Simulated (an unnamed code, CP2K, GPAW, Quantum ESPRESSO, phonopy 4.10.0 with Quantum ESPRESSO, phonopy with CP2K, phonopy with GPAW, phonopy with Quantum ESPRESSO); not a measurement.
# NaCa (Pm-3m): modes at Γ in several programs

Wanted: relaxed cell and Γ modes of NaCa (Pm-3m), from more than one program.

Main program and level: Quantum ESPRESSO 7.5; DFT LDA, scalar-relativistic, plane waves, JTH PAW pseudopotentials (first level).

The structure was built from a prototype and need not be the compound's stable phase.

**1. The structure**

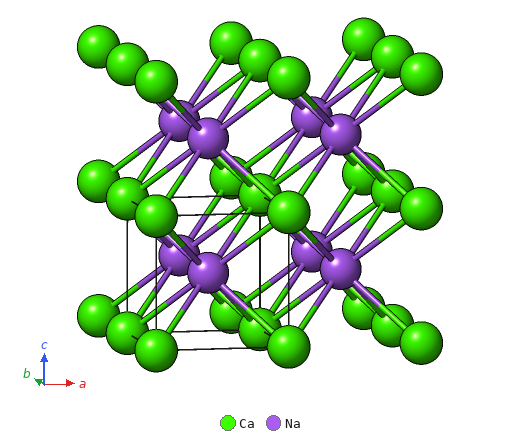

The starting structure, seen slightly off an axis (calcium green, sodium purple). 2×2×2 cells are drawn. Some periodic images of atoms are drawn too.

**2. A probe with smearing**

A cheap run with smearing and empty bands tells whether the crystal has a gap, which sets the smearing width and the k meshes later on.

This step: DFT LDA, scalar-relativistic, plane waves, PAW; PAW set soft_1 (unnamed code).

input.yaml reads:

```yaml
crystal:
  lattice:
    - [4.21810027, 0.0, 0.0]
    - [0.0, 4.21810027, 0.0]
    - [0.0, 0.0, 4.21810027]
  atoms:
    - { symbol: Ca, position: [0.0, 0.0, 0.0] }
    - { symbol: Na, position: [0.5, 0.5, 0.5] }
kpoints:
  mp_grid: { grid: [4, 4, 4] }
hamiltonian:
  xc: lda
  pseudopotentials: { kind: paw, paw: { folder: soft_1 }, xc_functional: pbe }
scf:
  occupations: { method: gaussian, width: 0.1 }
output:
  forces: true
  stress: true
  eigenvalues: true
```

Started as:

```bash
$ dft run input.yaml --threads 4 --pin off --max-ram 9216MiB --backend cpu --events-out ev --progress --plain --runs-dir out
```

Numbers of over 12 decimals in the logs are rounded to 6 here.

The log of the run:

```text
Engine: dft, aarch64-unknown-linux-gnu
Pseudopotentials: kind: paw
Pseudopotential: Ca, paw, valence charge 10, recommended cutoff 420 eV (normal), soft_1/Ca.paw
Pseudopotential: Na, paw, valence charge 9, recommended cutoff 420 eV (normal), soft_1/Na.paw
Functional definition: SPW92
  exchange = slater_x
  correlation = pw_c
Crystal: 2 atoms, lattice volume = 75.050 Å³
Basis set: ecut = 420 eV, 1419 PW (Γ)
Bands: 14, of which v1, the nominal top of the filled ones, is band 10 counted from 1 (9 counted from 0)
Symmetry: 48 space group operations
Space group: Pm-3m (ITA 221), of the structure as read, at distance tolerance 4.2e-5 Å
k-points: 10 of 64
Non-local potential: Ca, projectors of the file, l = 0: 3, l = 1: 2, l = 2: 2
Non-local potential: Na, projectors of the file, l = 0: 3, l = 1: 2, l = 2: 1
PAW form: soft (Blöchl's): semilocal exchange-correlation on the pseudo side does not see the compensation charge
[...]
E_ewald      = -1122.960141
  E_core_change = 0.424056  (= ΣΔE_core)
  E_smearing   = -0.007719  (= −TS)
  E_closure    = 0.000000  (closes the sum)
  Σ components = -3239.099921   (vs F -3239.099921, Δ=0.00e0)
--- Forces (eV/Å), atoms counted from 1 ---
  atom   1  Ca    -0.00000000     0.00000000    -0.00000000
  atom   2  Na     0.00000000    -0.00000000    -0.00000000
  max |Σ_I F_I| component: 8.02e-30 eV/Å
--- Stress (GPa, compression-positive) ---
       -1.041095       0.000000       0.000000
       -0.000000      -1.041095       0.000000
       -0.000000       0.000000      -1.041095
  P = ⅓ Tr σ = -1.0411 GPa (-10.411 kbar)
--- Band table (eV; the first three rows and the last of 10) ---
  k-point 0: bands = [... 6 lower, -19.6580, -19.6580, -0.2667, 4.3781, 4.3781, 6.4460, 6.4460, 6.4460]
  k-point 1: bands = [... 6 lower, -19.6571, -19.6571, 0.3062, 3.8241, 4.5841, 5.9353, 5.9353, 6.4937]
  k-point 2: bands = [... 6 lower, -19.6563, -19.6563, 1.6889, 2.1157, 4.8279, 5.6043, 5.6043, 6.5428]
  k-point 9: bands = [... 6 lower, -19.6856, -19.6856, 3.9480, 3.9480, 3.9480, 5.8835, 5.8835, 5.8835]
[key lines of the parts left out:]
SCF converged after 7 iterations
Free energy (F): -3239.099921 eV
Fermi energy:    3.809959 eV
```

Wall time 0.36 s (4 threads of Arm Neoverse V1, shared host); peak memory 0.28 GiB.

Numbers from this step:

```yaml
pressure: -1.041 GPa
volume_per_atom: 37.53 Å³
gap_on_the_k_mesh: 0 eV
```

No gap opens on this mesh, so smearing is kept; the start stands at -1.0 GPa.

**3. Relaxing the cell, Quantum ESPRESSO LDA**

A level has its own equilibrium cell, which is sought here; levels that aren't relaxed below take the first one's cell. Plane waves with JTH PAW potentials: the basis doesn't move with the atoms and converges with the cutoff.

This step: DFT LDA, scalar-relativistic, plane waves, JTH PAW pseudopotentials (Quantum ESPRESSO 7.5).

relax.py reads:

```python
import os
import numpy as np
from ase.io import read, write
from ase.calculators.espresso import Espresso, EspressoProfile
from ase.constraints import FixSymmetry
from ase.optimize import BFGS
from ase.filters import FrechetCellFilter

def calculator(label):
    return Espresso(profile=EspressoProfile(command='mpirun -n 4 pw.x -nk 4', pseudo_dir=os.path.abspath('pseudo')), directory=label,
                    pseudopotentials={'Ca': 'Ca.upf', 'Na': 'Na.upf'}, kpts=(10, 10, 10),
                    input_data=dict(ecutwfc=68.0, ecutrho=340.0, occupations='smearing', smearing='fd', degauss=0.00735, conv_thr=1e-10,
                                    mixing_beta=0.7, electron_maxstep=200, tprnfor=True, tstress=True, disk_io='none'))

atoms = read('POSCAR')
atoms.set_constraint(FixSymmetry(atoms, symprec=1e-3))
atoms.calc = calculator('relax')
opt = BFGS(FrechetCellFilter(atoms), trajectory='relax.traj')
if not opt.run(fmax=0.002, steps=80):
    raise RuntimeError('relaxation not converged')
print('cell', atoms.cell.cellpar().round(4), 'volume per atom', round(atoms.get_volume() / len(atoms), 4))
```

POSCAR reads:

```
Ca Na
 1.0000000000000000
     4.2181002699999999    0.0000000000000000    0.0000000000000000
     0.0000000000000000    4.2181002699999999    0.0000000000000000
     0.0000000000000000    0.0000000000000000    4.2181002699999999
 Ca  Na 
   1   1
Direct
  0.0000000000000000  0.0000000000000000  0.0000000000000000
  0.5000000000000000  0.5000000000000000  0.5000000000000000
```

Started as:

```bash
$ python relax.py
```

The log of the run:

```text
[clock times left out]
Step          Energy          fmax
BFGS:    0    -3237.360220        0.203485
BFGS:    1    -3237.361881        0.190421
BFGS:    2    -3237.372567        0.011814
BFGS:    3    -3237.372660        0.000582
cell [ 4.1288  4.1288  4.1288 90.     90.     90.    ] volume per atom 35.1913
```

Step by step:

| step | energy less that of the first step (eV) | volume (Å³) |
| --- | --- | --- |
| 1 | 0.0000 | 75.05 |
| 2 | -0.0017 | 74.72 |
| 3 | -0.0123 | 70.12 |
| 4 | -0.0124 | 70.38 |

| conventional cell, symmetrised | before | after | change |
| --- | --- | --- | --- |
| a (Å) | 4.218 | 4.129 | -2.1 % |
| b (Å) | 4.218 | 4.129 | -2.1 % |
| c (Å) | 4.218 | 4.129 | -2.1 % |
| volume (Å³/atom) | 37.53 | 35.19 | -6.2 % |

Final coordinates:

```
Ca Na
1.0
     4.12878    0.00000    0.00000
     0.00000    4.12878    0.00000
     0.00000    0.00000    4.12878
Ca Na
1 1
Cartesian
  0.0000 0.0000 0.0000
  2.0644 2.0644 2.0644
```

Worked out from the results:

| Item | Value |
| --- | --- |
| volume per atom | 35.19 Å³ |

The cutoff is raised for this step, since the stress converges more slowly than the forces and a low one would shrink the cell.

**4. Displaced cells, Quantum ESPRESSO LDA (own cell)**

At the zone centre all cells move alike, so single atoms of the unit cell are moved, by 0.01 Å along the few directions that symmetry leaves unlike.

forces.py reads:

```python
import os
import numpy as np
from ase.io import read, write
from ase.calculators.espresso import Espresso, EspressoProfile
from glob import glob

def calculator(label):
    return Espresso(profile=EspressoProfile(command='mpirun -n 4 pw.x -nk 4', pseudo_dir=os.path.abspath('pseudo')), directory=label,
                    pseudopotentials={'Ca': 'Ca.upf', 'Na': 'Na.upf'}, kpts=(10, 10, 10),
                    input_data=dict(ecutwfc=50.0, ecutrho=250.0, occupations='smearing', smearing='fd', degauss=0.00735, conv_thr=1e-10,
                                    mixing_beta=0.7, electron_maxstep=200, tprnfor=True, tstress=False, disk_io='none'))

forces = []
for name in sorted(glob('POSCAR-*')):
    atoms = read(name, format='vasp')
    atoms.calc = calculator(name.replace('POSCAR', 'disp'))
    forces.append(atoms.get_forces())
    print(name, 'energy', round(atoms.get_potential_energy(), 6), 'eV  largest force', round(float(abs(forces[-1]).max()), 5), 'eV/A', flush=True)
np.save('forces.npy', np.array(forces))
```

POSCAR reads:

```
Ca Na
 1.0000000000000000
     4.1287809000000015    0.0000000000000000    0.0000000000000000
     0.0000000000000000    4.1287809000000015    0.0000000000000000
     0.0000000000000000    0.0000000000000000    4.1287809000000015
 Ca  Na 
   1   1
Direct
  0.0000000000000000  0.0000000000000000  0.0000000000000000
  0.5000000000000000  0.5000000000000000  0.5000000000000000
```

displace.py reads:

```python
import phonopy
from phonopy.interface.calculator import read_crystal_structure, write_supercells_with_displacements

cell, info = read_crystal_structure('POSCAR', interface_mode='vasp')
ph = phonopy.Phonopy(cell, supercell_matrix=[1, 1, 1], primitive_matrix='P')
ph.generate_displacements(distance=0.01)
write_supercells_with_displacements('vasp', ph.supercell, ph.supercells_with_displacements)
ph.save('phonopy_disp.yaml')
print(len(ph.supercells_with_displacements), 'displaced supercells of', len(ph.supercell), 'atoms')
```

Started as:

```bash
$ python displace.py
$ python forces.py
```

The log of the run:

```text
POSCAR-001 energy -3237.318912 eV  largest force 0.01358 eV/A
POSCAR-002 energy -3237.318912 eV  largest force 0.0136 eV/A
```

Hardware: 4 MPI ranks.

The largest force component is 0.014 eV/Å. The forces are taken at 50 Ry, well under the cutoff of the relaxation, so they carry a larger basis error.

**5. From forces to phonons, Quantum ESPRESSO LDA (own cell)**

Forces over shifts give the constants, symmetry fills in the rest, and the drift of the forces is removed so that the acoustic modes vanish at Γ.

phonons.py reads:

```python
import numpy as np
import phonopy

ph = phonopy.load('phonopy_disp.yaml', produce_fc=False, is_nac=False)
f = np.load('forces.npy')
ph.forces = f - f.mean(axis=1, keepdims=True)
ph.produce_force_constants()
ph.symmetrize_force_constants()
ph.run_qpoints([[0, 0, 0]])
print('THz', np.round(ph.qpoints.frequencies[0], 3))
ph.set_irreps([0, 0, 0], degeneracy_tolerance=0.05)
ph.show_irreps()
```

Started as:

```bash
$ python phonons.py
```

The log of the run:

```text
THz [-0.    -0.    -0.     4.768  4.768  4.768]

-------------------------------
  Irreducible representations
-------------------------------
q-point: [0. 0. 0.]
Point group: m-3m
Point group at q-point: m-3m

Original rotation matrices:

     1         2         3         4         5         6
 --------  --------  --------  --------  --------  --------
  1  0  0  -1  0  0   0 -1  0   0  1  0  -1  0  0   1  0  0
  0  1  0   0 -1  0   1  0  0  -1  0  0   0 -1  0   0  1  0
  0  0  1   0  0 -1   0  0  1   0  0 -1   0  0  1   0  0 -1

     7         8         9        10        11        12
 --------  --------  --------  --------  --------  --------
  0  1  0   0 -1  0   1  0  0  -1  0  0   0 -1  0   0  1  0
 -1  0  0   1  0  0   0 -1  0   0  1  0  -1  0  0   1  0  0
  0  0  1   0  0 -1   0  0 -1   0  0  1   0  0 -1   0  0  1

    13        14        15        16        17        18
 --------  --------  --------  --------  --------  --------
 -1  0  0   1  0  0   0  1  0   0 -1  0   0  0  1   0  0 -1
  0  1  0   0 -1  0   1  0  0  -1  0  0   1  0  0  -1  0  0
  0  0 -1   0  0  1   0  0 -1   0  0  1   0  1  0   0 -1  0

    19        20        21        22        23        24
 --------  --------  --------  --------  --------  --------
  0  0  1   0  0 -1   0  0  1   0  0 -1   0  0  1   0  0 -1
  0 -1  0   0  1  0  -1  0  0   1  0  0   0  1  0   0 -1  0
  1  0  0  -1  0  0   0 -1  0   0  1  0  -1  0  0   1  0  0

    25        26        27        28        29        30
 --------  --------  --------  --------  --------  --------
  0  0 -1   0  0  1   0  0 -1   0  0  1   0  0 -1   0  0  1
  1  0  0  -1  0  0   0 -1  0   0  1  0  -1  0  0   1  0  0
  0 -1  0   0  1  0  -1  0  0   1  0  0   0  1  0   0 -1  0

    31        32        33        34        35        36
 --------  --------  --------  --------  --------  --------
  0  0 -1   0  0  1   0  1  0   0 -1  0   1  0  0  -1  0  0
[...]
37        38        39        40        41        42
 --------  --------  --------  --------  --------  --------
[...]
43        44        45        46        47        48
 --------  --------  --------  --------  --------  --------
[...]
Transformation matrix:

 1.000  0.000  0.000
 0.000  1.000  0.000
 0.000  0.000  1.000

Rotation matrices after transformation matrix:

     E         i        C4        S4       C4^2       sgh
 --------  --------  --------  --------  --------  --------
[...]
C4        S4       C4^2       sgh       C2        sgd
 --------  --------  --------  --------  --------  --------
[...]
C4^2       sgh       C2        sgd       C3        S6
 --------  --------  --------  --------  --------  --------
[...]
C2        sgd       C3        S6        C4        S4
 --------  --------  --------  --------  --------  --------
[...]
C3        S6        C2        sgd       C3        S6
 --------  --------  --------  --------  --------  --------
[...]
C4        S4        C3        S6        C4        S4
 --------  --------  --------  --------  --------  --------
[...]
0  1  0   0 -1  0   0  0  1   0  0 -1   0  0  1   0  0 -1
  1  0  0  -1  0  0   1  0  0  -1  0  0   0 -1  0   0  1  0

    C3        S6        C2        sgd       C3        S6
 --------  --------  --------  --------  --------  --------
  0 -1  0   0  1  0  -1  0  0   1  0  0   0 -1  0   0  1  0
  0  0  1   0  0 -1   0  0  1   0  0 -1   0  0 -1   0  0  1
 -1  0  0   1  0  0   0  1  0   0 -1  0   1  0  0  -1  0  0

    C2        sgd       C3        S6        C4        S4
 --------  --------  --------  --------  --------  --------
 -1  0  0   1  0  0   0  1  0   0 -1  0   1  0  0  -1  0  0
  0  0 -1   0  0  1   0  0 -1   0  0  1   0  0 -1   0  0  1
  0 -1  0   0  1  0  -1  0  0   1  0  0   0  1  0   0 -1  0

Character table:

  1 (  -0.000): T1u
    ( 3,   0.0) ( 3, 180.0) ( 1,   0.0) ( 1, 180.0) ( 1, 180.0) ( 1,   0.0)
    ( 1,   0.0) ( 1, 180.0) ( 1, 180.0) ( 1,   0.0) ( 1, 180.0) ( 1,   0.0)
    ( 1, 180.0) ( 1,   0.0) ( 1, 180.0) ( 1,   0.0) ( 0,   0.0) ( 0,   0.0)
    ( 1, 180.0) ( 1,   0.0) ( 0,   0.0) ( 0,   0.0) ( 1,   0.0) ( 1, 180.0)
    ( 0,   0.0) ( 0,   0.0) ( 1, 180.0) ( 1,   0.0) ( 0,   0.0) ( 0,   0.0)
    ( 1,   0.0) ( 1, 180.0) ( 0,   0.0) ( 0,   0.0) ( 1,   0.0) ( 1, 180.0)
    ( 0,   0.0) ( 0,   0.0) ( 1, 180.0) ( 1,   0.0) ( 0,   0.0) ( 0,   0.0)
    ( 1, 180.0) ( 1,   0.0) ( 0,   0.0) ( 0,   0.0) ( 1,   0.0) ( 1, 180.0)

  4 (   4.768): T1u
    ( 3,   0.0) ( 3, 180.0) ( 1,   0.0) ( 1, 180.0) ( 1, 180.0) ( 1,   0.0)
    ( 1,   0.0) ( 1, 180.0) ( 1, 180.0) ( 1,   0.0) ( 1, 180.0) ( 1,   0.0)
    ( 1, 180.0) ( 1,   0.0) ( 1, 180.0) ( 1,   0.0) ( 0,   0.0) ( 0,   0.0)
    ( 1, 180.0) ( 1,   0.0) ( 0,   0.0) ( 0,   0.0) ( 1,   0.0) ( 1, 180.0)
    ( 0,   0.0) ( 0,   0.0) ( 1, 180.0) ( 1,   0.0) ( 0,   0.0) ( 0,   0.0)
    ( 1,   0.0) ( 1, 180.0) ( 0,   0.0) ( 0,   0.0) ( 1,   0.0) ( 1, 180.0)
    ( 0,   0.0) ( 0,   0.0) ( 1, 180.0) ( 1,   0.0) ( 0,   0.0) ( 0,   0.0)
    ( 1, 180.0) ( 1,   0.0) ( 0,   0.0) ( 0,   0.0) ( 1,   0.0) ( 1, 180.0)
```

Worked out from the results:

```yaml
highest_optical_zone_centre_mode_no_lo_to_term: 159.1 cm⁻¹
lowest_optical_zone_centre_mode: 159.1 cm⁻¹
```

No LO-TO term; unit eigenvectors of the mass-weighted matrix. Modes at Γ, with each element's share of the kinetic energy:

| mode | frequency (cm⁻¹) | symmetry | Ca % | Na % |
| --- | --- | --- | --- | --- |
| 1 | 0.0 | T1u | 64 | 36 |
| 2 | 0.0 | T1u | 64 | 36 |
| 3 | 0.0 | T1u | 64 | 36 |
| 4 | 159.1 | T1u | 36 | 64 |
| 5 | 159.1 | T1u | 36 | 64 |
| 6 | 159.1 | T1u | 36 | 64 |

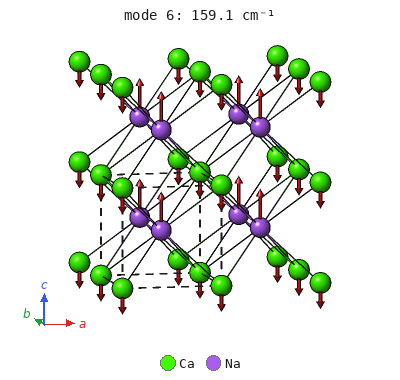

Displacement patterns of mode 6 at Γ; arrows are exaggerated. 2×2×2 cells are drawn. Some periodic images of atoms are drawn too.

The lowest optical mode at Γ lies at 159 cm⁻¹.

**6. Displaced cells, GPAW LDA**

Plane waves don't move with the atoms and converge with the cutoff; the PAW setups add fixed atomic parts.

This step: DFT LDA, scalar-relativistic, plane waves, GPAW PAW setups (GPAW 26.7.0).

forces.py reads:

```python
import os
import numpy as np
from ase.io import read, write
from gpaw import GPAW, PW, FermiDirac
from glob import glob
from ase.parallel import parprint, world

def calculator(label):
    return GPAW(mode=PW(650), xc='LDA', kpts={'size': (10, 10, 10), 'gamma': True}, occupations=FermiDirac(0.1),
                convergence={'forces': 1e-4, 'density': 1e-7}, maxiter=200, txt=label + '.txt')

forces = []
for name in sorted(glob('POSCAR-*')):
    atoms = read(name, format='vasp')
    atoms.calc = calculator(name.replace('POSCAR', 'disp'))
    forces.append(atoms.get_forces())
    parprint(name, 'energy', round(atoms.get_potential_energy(), 6), 'eV  largest force', round(float(abs(forces[-1]).max()), 5), 'eV/A', flush=True)
if world.rank == 0:
    np.save('forces.npy', np.array(forces))
```

POSCAR is that of step 4.

displace.py is that of step 4.

Started as:

```bash
$ python displace.py
$ mpirun -n 4 gpaw python forces.py
```

The log of the run:

```text
POSCAR-001 energy -3.653686 eV  largest force 0.01361 eV/A
POSCAR-002 energy -3.653686 eV  largest force 0.01361 eV/A
```

Worked out from the results:

| Property | Result |
| --- | --- |
| net force left over, by displaced cell | 0, 0 eV/Å |

The largest force component is 0.014 eV/Å.

[end of part 1 of 2]

[Host names and launcher messages were left out of these logs when they were recorded.]

[Logs are printed without paths, hosts, clocks, repeated set-up lines and the standing remarks that a program may print on its own settings, such as how far it seeks lower states.]

[Hosts, paths, dates, database ids (printed as entryN), source tags and the programs' standing remarks are cut or masked in the printed files.]
